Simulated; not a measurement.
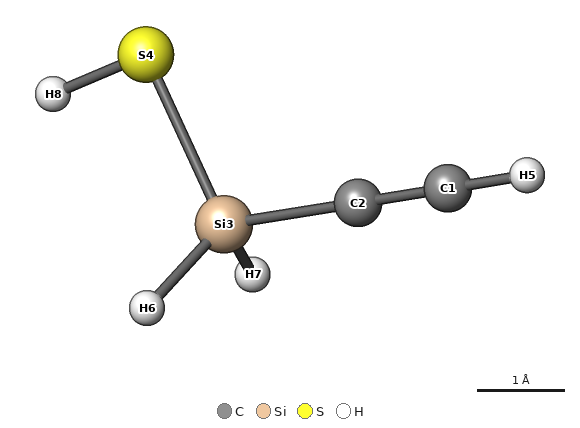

Starting structure of C2H4SSi. The picture is a ball-and-stick view, seen at a tilt.

The start comes from PBE-D4/def2-SVP.

These are results of an electronic-structure code, RKS PBE0-D4/def2-TZVP, not measurements.

The input:
```yaml
crystal:
  periodic: [false, false, false]
  atoms:
    - {symbol: C, position_ang: [0.176221, 1.777145, -1.584453]}
    - {symbol: C, position_ang: [0.209745, 0.931547, -0.694361]}
    - {symbol: Si, position_ang: [0.257251, -0.332314, 0.631486]}
    - {symbol: S, position_ang: [-1.275420, -1.768771, 0.119702]}
    - {symbol: H, position_ang: [0.144507, 2.521901, -2.369748]}
    - {symbol: H, position_ang: [-0.010632, 0.324008, 1.957765]}
    - {symbol: H, position_ang: [1.622816, -0.960493, 0.672549]}
    - {symbol: H, position_ang: [-1.032288, -2.550022, 1.211160]}
basis:
  gaussian: {orbitals: def2-TZVP}
hamiltonian: {xc: pbe0, dispersion: d4}
relax: {f_tol: 0.005, max_steps: 150}
```

Launched with:
```bash
dft run in.yaml --threads 2 --pin off --events-out ev --progress --plain --max-ram 4352MiB
```

Predict the outcome.

The atom that moves furthest after the best rigid fit is H5 (0.044 Å). Largest moves by element: H 0.044 Å, S 0.028 Å, C 0.028 Å, Si 0.010 Å. Near-neighbour distances that change, for instance: Si3–S4 2.162 → 2.135 Å, C1–C2 1.228 → 1.206 Å, Si3–H6 1.504 → 1.483 Å, S4–H8 1.364 → 1.345 Å. Over 4 geometry steps the energy falls by 1.21 kcal/mol. The largest force component goes from 1.4 to 0.0037 eV/Å. Cost: 22 s on 2 threads of Arm Neoverse V1, with other jobs on the host.

The structure at the end:

```xyz
8

C     0.1745    1.7569   -1.5656
C     0.2086    0.9273   -0.6916
Si    0.2555   -0.3272    0.6237
S    -1.2567   -1.7482    0.1228
H     0.1441    2.4905   -2.3387
H    -0.0171    0.3158    1.9321
H     1.5983   -0.9556    0.6619
H    -1.0149   -2.5165    1.1996
```
